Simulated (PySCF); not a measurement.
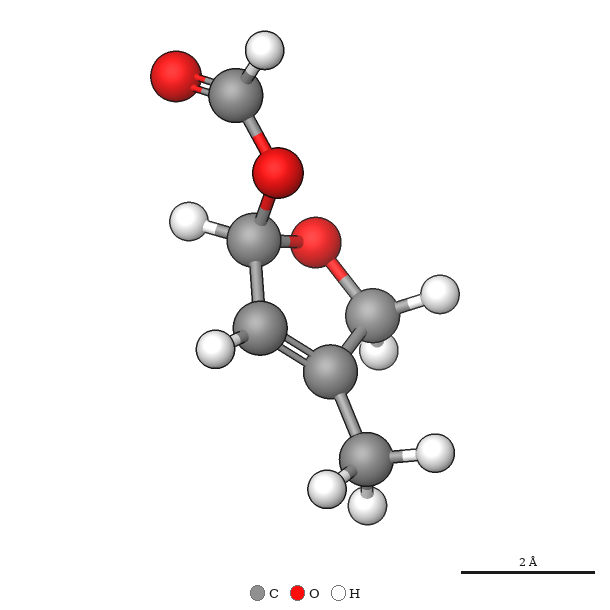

Multiple sticks mark multiple bonds (one Kekulé form).

What is the molecular formula?

C6H8O3, 17 atoms: 6 carbon, 8 hydrogen and 3 oxygen.

Give the symmetry (Schoenflies symbol).

C1.

More results for the same structure follow; atom numbers are the same in all pictures, views and colours differ. Computed geometry: PBE0-D3(BJ)/def2-SVP optimisation. No frequency run is at hand to confirm it as a minimum.

Shape

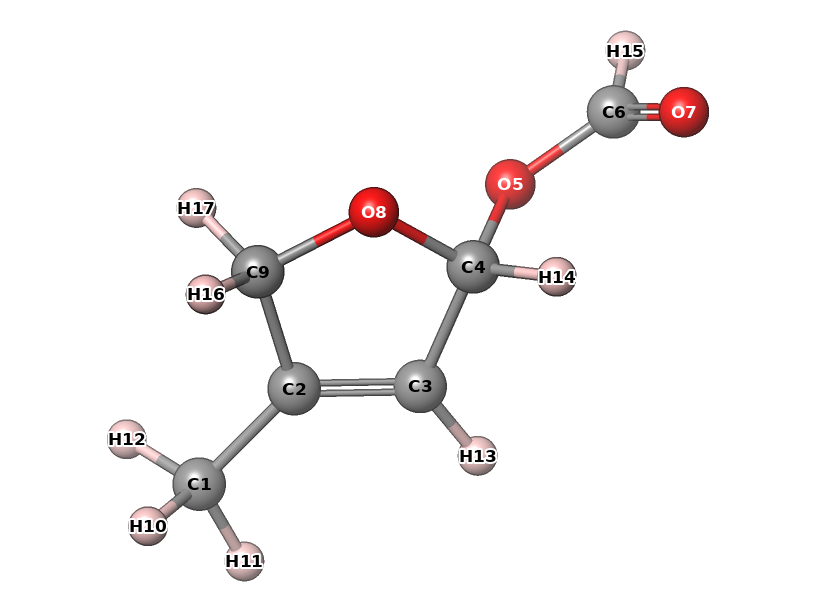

Depth is shown by fading: the farther an atom, the more it takes the colour of the background. No frequency run is at hand to confirm it as a minimum.

Find the stereocentres and stereogenic double bonds.

Centres: C4.

Give the R/S and E/Z labels.

C4: R (priorities O5 > O8 > C3 > H14).

Ring current

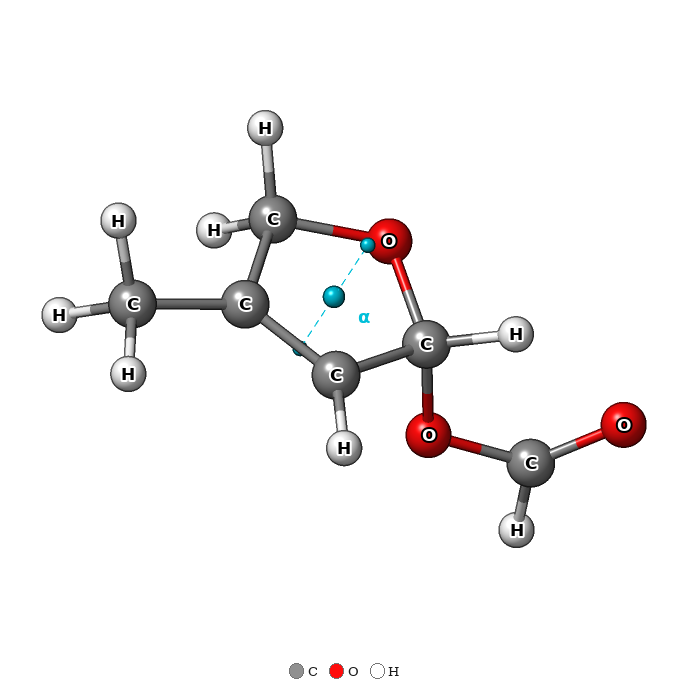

The small points mark where nucleus-independent chemical shifts (NICS) were computed: at the centre of each lettered ring and 1 Å above and below it. No frequency run is at hand to confirm it as a minimum. Method: GIAO PBE0/pcSseg-1 NMR shielding, non-relativistic, IEF-PCM chloroform (PySCF 2.14.0).

Give NICS(0), NICS(1) and the out-of-plane component NICS(1)zz for each ring (means of the two sides).

```
ring  members  NICS(0)  NICS(1)  NICS(1)zz
   α      C4O     −4.8     −3.6       −5.7
```

Values in ppm.

What do the values say about the ring currents?

Ring α: weak, as in a non-aromatic ring. NICS is one index among several.

Electronic properties

No frequency run is at hand to confirm it as a minimum. Level of theory: B3LYP/def2-SVPD, gas phase (PySCF 2.14.0). Excitations: vertical, linear response.

Computed properties:

- dipole moment: 4.17 D
- HOMO energy (Kohn–Sham orbital): −7.27 eV
- LUMO energy (Kohn–Sham orbital): −0.54 eV
- HOMO–LUMO gap: 6.73 eV
- mean static polarisability: 82.7 bohr³
- lowest vertical singlet excitation: 5.62 eV
- its oscillator strength: 0.009
- brightest of the 6 lowest singlets: 6.80 eV
- its oscillator strength: 0.24

NMR shielding

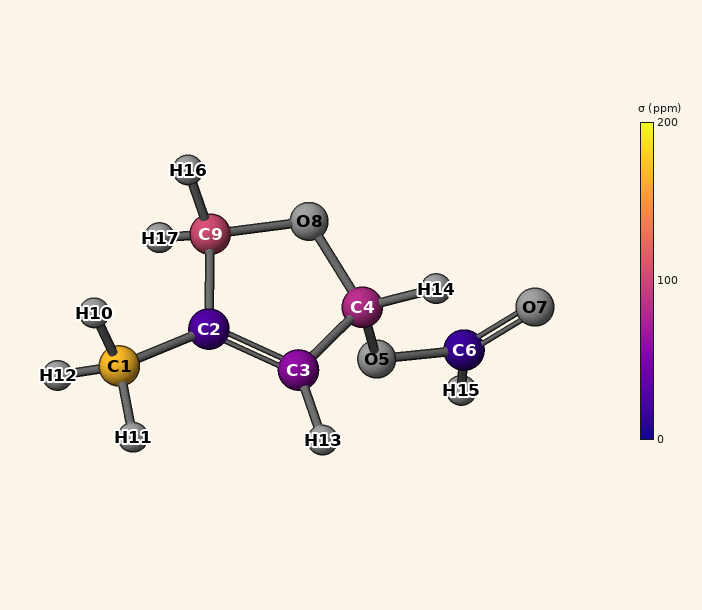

Atoms are coloured by their isotropic NMR shieldings (C only, the others grey). No frequency run is at hand to confirm it as a minimum. Method: GIAO PBE0/pcSseg-1 NMR shielding, non-relativistic, IEF-PCM dimethylsulfoxide (PySCF 2.14.0).

Which C atom is the most shielded (lowest chemical shift)?

C1 (170.5 ppm).

Which C atom is the least shielded (highest chemical shift)?

C6 (16.8 ppm).

How wide is the range of C shifts?

153.7 ppm.

Give the isotropic NMR shieldings of the C atoms atom by atom.

```
atom  σ (ppm)
  C1    170.5
  C2     27.5
  C3     59.8
  C4     83.8
  C6     16.8
  C9    104.9
```

Wall times with 17 atoms in the input: PBE0/pcSseg-1 NMR shielding (2 runs), 46 to 48 s each; TDDFT B3LYP/def2-SVPD, 94 s; PBE0-D3(BJ)/def2-SVP geometry optimisation, 2.8 min. They ran on one thread (processor not recorded). Each time covers all that its run computed.
